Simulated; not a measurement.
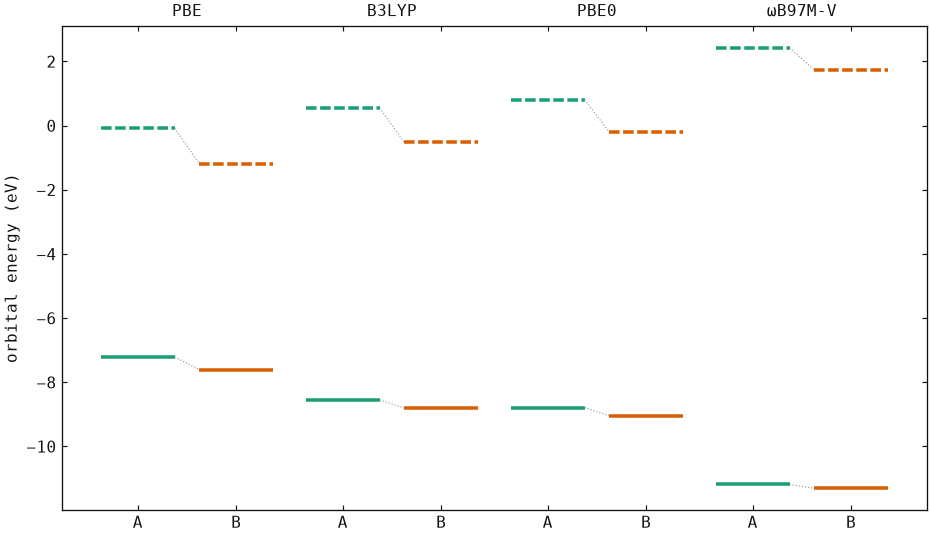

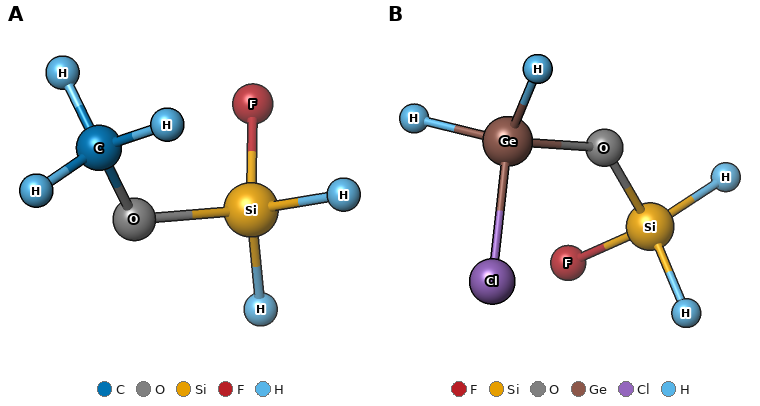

One change: A, CH₅FOSi (SMILES CO[SiH2]F), becomes B, GeSiH₄OClF (SMILES F[SiH2][O][GeH2][Cl]). CH₃ on O is replaced by GeH₂Cl (bound through Ge). HOMO (solid) and LUMO (dashed) computed in def2-TZVPP at PBE0-D4/def2-TZVP geometries, both minima by their frequencies, gas phase. Empty levels above zero depend strongly on the basis.

What does the change do to HOMO and LUMO?

PBE: the HOMO falls by 0.39 eV, the LUMO falls by 1.11 eV, and the separation goes from 7.14 to 6.41 eV. B3LYP: the HOMO falls by 0.25 eV, the LUMO falls by 1.06 eV, and the separation goes from 9.10 to 8.29 eV. PBE0: the HOMO falls by 0.25 eV, the LUMO falls by 1.00 eV, and the separation goes from 9.60 to 8.85 eV. ωB97M-V: the HOMO falls by 0.12 eV, the LUMO falls by 0.69 eV, and the separation goes from 13.61 to 13.04 eV.

Do the functionals agree on the effect?

They agree on the direction for both levels; the HOMO shift lies between −0.39 and −0.12 eV and the LUMO shift between −1.11 and −0.69 eV, while the separations themselves differ by up to 6.6 eV between functionals.

Caveats: one conformer of each flexible molecule.
